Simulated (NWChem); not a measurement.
# Energy and gradient calculation, with input and output: CH3F2O2Ta

CH3F2O2Ta, SMILES C[O][Ta](=[O])([F])[F], computed with HF/def2-SVP, RHF, core potentials def2-SVP (NWChem 7.3.0).

The geometry comes from this level: PBE0-D4/def2-TZVP.

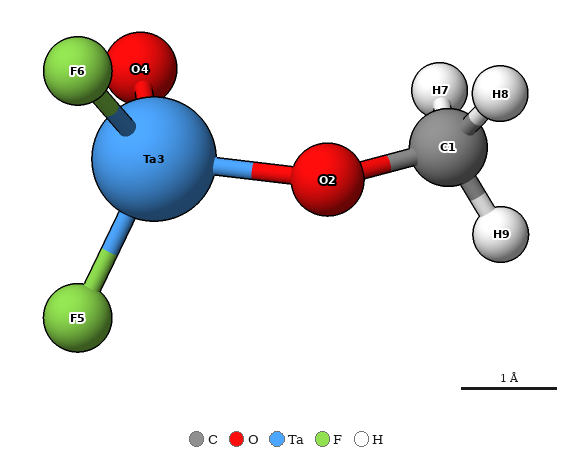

Figure 1. The structure as given in the input (ball-and-stick view, seen at a tilt; atoms are numbered from 1 in the order of the input). Sticks mark near contacts.

### Input
```
start m1
memory stack 880 mb heap 220 mb global 1100 mb
geometry units angstroms noautosym nocenter noautoz
load m1.xyz
end
basis spherical bse
* library def2-SVP
end
ecp bse
Ta library def2-SVP
end
scf
thresh 1e-08
maxiter 80
print low
end
task scf gradient
```

### File m1.xyz
```
9

C     -0.537700    -1.004800    -1.128300
O     -0.486100     0.164700    -0.345900
Ta     0.467800     0.982500     1.035400
O      1.717100    -0.103500     1.485700
F      1.252900     2.578600     0.423100
F     -0.652600     1.256600     2.521500
H      0.262700    -1.693400    -0.845900
H     -1.504300    -1.491200    -0.981500
H     -0.431400    -0.735900    -2.181300
```

Run on 1 thread of Intel Xeon (Granite Rapids), 16 GiB of memory available, shared host.

Run as:
```bash
nwchem m1.nw > m1.out
```

### Output
```
Northwest Computational Chemistry Package (NWChem) 7.3.0
             --------------------------------------------------------

           Job information
           ---------------

    nwchem branch   = 7.3.0
    use scalapack   = T
    input           = m1.nw
    prefix          = m1.
    data base       = ./m1.db
    status          = startup
    nproc           =        1

           Memory information
           ------------------

    heap     =     28835834 doubles =      220.0 Mbytes
    stack    =    115343359 doubles =      880.0 Mbytes
    global   =    144179200 doubles =     1100.0 Mbytes (distinct from heap & stack)
    total    =    288358393 doubles =     2200.0 Mbytes
    verify   = yes
    hardfail = no

           Directory information
           ---------------------

  0 permanent = .
  0 scratch   = .

                                NWChem Input Module
                                -------------------

 Scaling coordinates for geometry "geometry" by  1.889725989
 (inverse scale =  0.529177249)

                             Geometry "geometry" -> ""
                             -------------------------

 Output coordinates in angstroms (scale by  1.889725989 to convert to a.u.)

  No.       Tag          Charge          X              Y              Z
 ---- ---------------- ---------- -------------- -------------- --------------
    1 C                    6.0000    -0.53770000    -1.00480000    -1.12830000
    2 O                    8.0000    -0.48610000     0.16470000    -0.34590000
    3 Ta                  73.0000     0.46780000     0.98250000     1.03540000
    4 O                    8.0000     1.71710000    -0.10350000     1.48570000
    5 F                    9.0000     1.25290000     2.57860000     0.42310000
    6 F                    9.0000    -0.65260000     1.25660000     2.52150000
    7 H                    1.0000     0.26270000    -1.69340000    -0.84590000
    8 H                    1.0000    -1.50430000    -1.49120000    -0.98150000
    9 H                    1.0000    -0.43140000    -0.73590000    -2.18130000

      Atomic Mass
      -----------

      C                 12.000000
      O                 15.994910
      Ta               180.948000
      F                 18.998400
      H                  1.007825

 Effective nuclear repulsion energy (a.u.)     962.2580497804

            Nuclear Dipole moment (a.u.)
            ----------------------------
        X                 Y               Z
 ---------------- ---------------- ----------------
    84.0945072452   182.8869252844   189.7766772661

            XYZ format geometry
            -------------------
     9
 geometry
 C                    -0.53770000    -1.00480000    -1.12830000
 O                    -0.48610000     0.16470000    -0.34590000
 Ta                    0.46780000     0.98250000     1.03540000
 O                     1.71710000    -0.10350000     1.48570000
 F                     1.25290000     2.57860000     0.42310000
 F                    -0.65260000     1.25660000     2.52150000
 H                     0.26270000    -1.69340000    -0.84590000
 H                    -1.50430000    -1.49120000    -0.98150000
 H                    -0.43140000    -0.73590000    -2.18130000

 ==============================================================================
                                internuclear distances
 ------------------------------------------------------------------------------
       center one      |      center two      | atomic units |  angstroms
 ------------------------------------------------------------------------------
    2 O                |   1 C                |     2.66079  |     1.40803
    3 Ta               |   2 O                |     3.52864  |     1.86727
    4 O                |   3 Ta               |     3.24181  |     1.71549
    5 F                |   3 Ta               |     3.55491  |     1.88118
    6 F                |   3 Ta               |     3.55496  |     1.88120
    7 H                |   1 C                |     2.06539  |     1.09296
    8 H                |   1 C                |     2.06357  |     1.09199
    9 H                |   1 C                |     2.06354  |     1.09198
 ------------------------------------------------------------------------------
                         number of included internuclear distances:          8
 ==============================================================================

 ==============================================================================
                                 internuclear angles
 ------------------------------------------------------------------------------
        center 1       |       center 2       |       center 3       |  degrees
 ------------------------------------------------------------------------------
    2 O                |   1 C                |   7 H                |   110.66
    2 O                |   1 C                |   8 H                |   109.13
    2 O                |   1 C                |   9 H                |   109.13
    7 H                |   1 C                |   8 H                |   109.44
    7 H                |   1 C                |   9 H                |   109.45
    8 H                |   1 C                |   9 H                |   109.00
    1 C                |   2 O                |   3 Ta               |   142.52
    2 O                |   3 Ta               |   4 O                |   106.79
    2 O                |   3 Ta               |   5 F                |   110.12
    2 O                |   3 Ta               |   6 F                |   110.12
    4 O                |   3 Ta               |   5 F                |   108.58
    4 O                |   3 Ta               |   6 F                |   108.58
    5 F                |   3 Ta               |   6 F                |   112.46
 ------------------------------------------------------------------------------
                            number of included internuclear angles:         13
 ==============================================================================

 Summary of "ao basis" -> "" (spherical)
 ------------------------------------------------------------------------------
       Tag                 Description            Shells   Functions and Types
 ---------------- ------------------------------  ------  ---------------------
 *                          def2-SVP                  on all atoms

                 ECP       "ecp basis" -> "" (cartesian)
                -----
  [basis functions not shown]

                      Basis "ao basis" -> "ao basis" (spherical)
                      -----
  [basis functions not shown]

 Summary of "ao basis" -> "ao basis" (spherical)
 ------------------------------------------------------------------------------
       Tag                 Description            Shells   Functions and Types
 ---------------- ------------------------------  ------  ---------------------
 C                          def2-SVP                 6       14   3s2p1d
 O                          def2-SVP                 6       14   3s2p1d
 Ta                         def2-SVP                12       32   6s3p2d1f
 F                          def2-SVP                 6       14   3s2p1d
 H                          def2-SVP                 3        5   2s1p

                                 NWChem SCF Module
                                 -----------------

  ao basis        = "ao basis"
  functions       =   117
  atoms           =     9
  closed shells   =    28
  open shells     =     0
  charge          =   0.00
  wavefunction    = RHF
  input vectors   = atomic
  output vectors  = ./m1.movecs
  use symmetry    = F
  symmetry adapt  = F

 Forming initial guess at       0.1s

 Starting SCF solution at       0.7s

       Final RHF  results
       ------------------

         Total SCF energy =   -444.530696662379
      One-electron energy =  -1203.400621398131
      Two-electron energy =    472.464374796253
 Nuclear repulsion energy =    286.405549939499

        Time for solution =     44.7s

                              NWChem Gradients Module
                              -----------------------

                         RHF ENERGY GRADIENTS

    atom               coordinates                        gradient
                 x          y          z           x          y          z
   1 C      -1.016106  -1.898797  -2.132178    0.003278  -0.001590   0.001927
   2 O      -0.918596   0.311238  -0.653656   -0.001976   0.006489   0.002305
   3 Ta      0.884014   1.856656   1.956622   -0.020668   0.016884  -0.008152
   4 O       3.244848  -0.195587   2.807566    0.017941  -0.015317   0.006647
   5 F       2.367638   4.872847   0.799543   -0.000510  -0.003354   0.001029
   6 F      -1.233235   2.374630   4.764944    0.002425  -0.001307  -0.002204
   7 H       0.496431  -3.200062  -1.598519    0.001660  -0.001756   0.000386
   8 H      -2.842715  -2.817959  -1.854766   -0.002293  -0.000879   0.000404
   9 H      -0.815228  -1.390649  -4.122059    0.000143   0.000830  -0.002342

 Task  times  cpu:       55.1s     wall:       55.1s
 Total times  cpu:       55.1s     wall:       55.1s
```

### Results in brief

```csv
quantity,value
outcome,converged
total energy,−444.530697 hartree
basis functions,117
largest force,1.435 eV/Å
wall time,56 s
peak memory,0.11 GiB
```
